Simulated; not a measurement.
H$_{4}$OSi···NH$_{3}$

```xyz
10

Si   -0.1294    0.0427    0.0984
O    -0.3695   -0.0131    1.7525
H    -0.9632    0.6790    2.0392
H     1.2231    0.4240   -0.3445
H    -0.9786    1.2130   -0.2939
H    -0.6940   -1.0779   -0.6739
N     1.2660   -1.9278    0.9641
H     0.9685   -2.8486    0.6814
H     2.2653   -1.8749    0.8415
H     1.0608   -1.8178    1.9445
```

Method: RKS BHLYP-D4/6-31G* in the program.

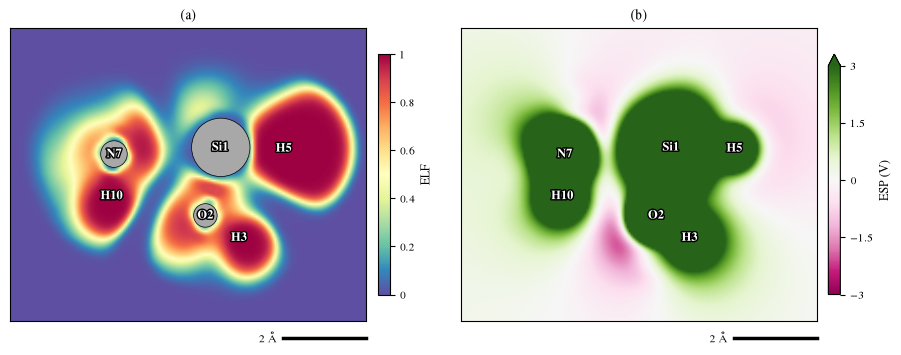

Figure 1. (a) ELF; (b) electrostatic potential on the plane of atoms O2, Si1 and H5. Grey discs cover the atomic cores in the ELF map.

Read the bonding off the picture.

Answer. The plane passes through Si, O, H and N nuclei.
Si1···N7 (2.57 Å): the ELF peaks at about 0.95 in the valence shell of N, 0.7 Å from its nucleus, and is about 0.25 at the midpoint.
Si–O (1.67 Å): the ELF peaks at about 0.90 between the atoms: a polar covalent bond.
O–H (0.96 Å): the ELF climbs to about 1 towards the hydrogen, as it does in any bond to H: an ordinary covalent bond to hydrogen.
N–H (1.01 Å): the ELF climbs to about 1 towards the hydrogen (a covalent bond by its length).
Si–H (1.50 Å): the ELF climbs to about 1 towards the hydrogen.
The ELF also peaks beside O2, away from the bonds: lone-pair regions.
Outside the dense part of the complex the potential is most negative (−2.0 V) near O2.

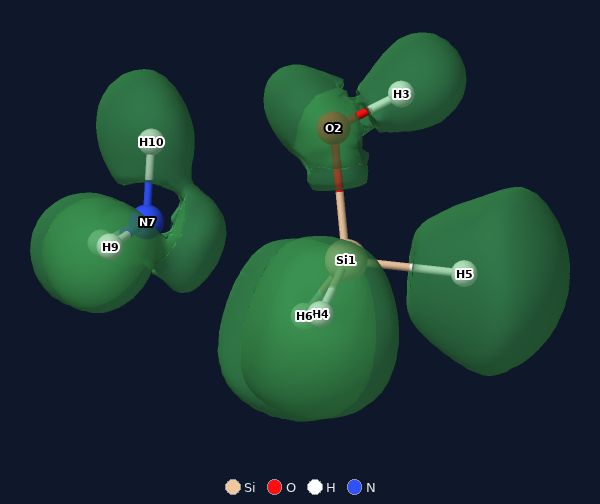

Figure 2. Isosurface of the electron localisation function at 0.8 (green), seen across its widest extent. Only the valence region is drawn (cores and ρ < 0.01 e/Å³ removed).

What do the ELF domains correspond to?

Answer. At this value the surface marks out three regions around hydrogen nuclei, one joined region spread over several atoms (H, N), in which their bonds and any lone pairs are merged and one joined region spread over several atoms (H, O), in which their bonds and any lone pairs are merged.

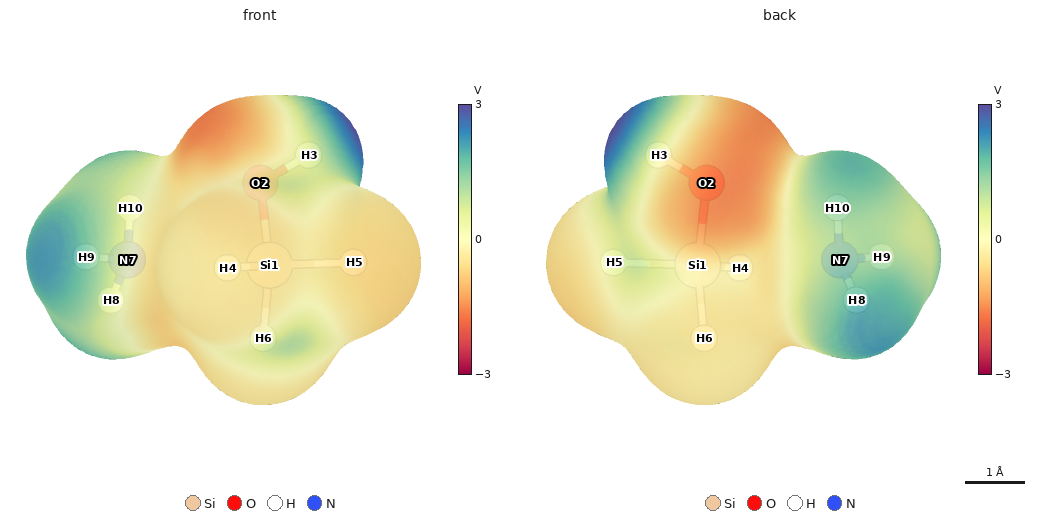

Figure 3. The electrostatic potential painted on the density surface at 0.004 e/bohr³, seen from the front and from behind; the colour scale runs from red (negative) to blue (positive).

Describe the electrostatic potential map.

Answer. The most negative region (about −1.6 V) lies over O2, the most positive (about +2.8 V) over H3. O2 is a likely acceptor of a hydrogen bond.

The BHLYP-D4/6-31G* relaxation behind this (10 atoms in its input) took 18 s of wall time on one thread of Arm Neoverse V2, with a peak memory of 0.13 GiB. Launch command: `dft run input.yaml --threads 1 --pin off --max-ram 2048MiB --backend cpu --events-out ev --progress --plain --runs-dir out`. The host was shared, so the time is rough. The program was a development build.
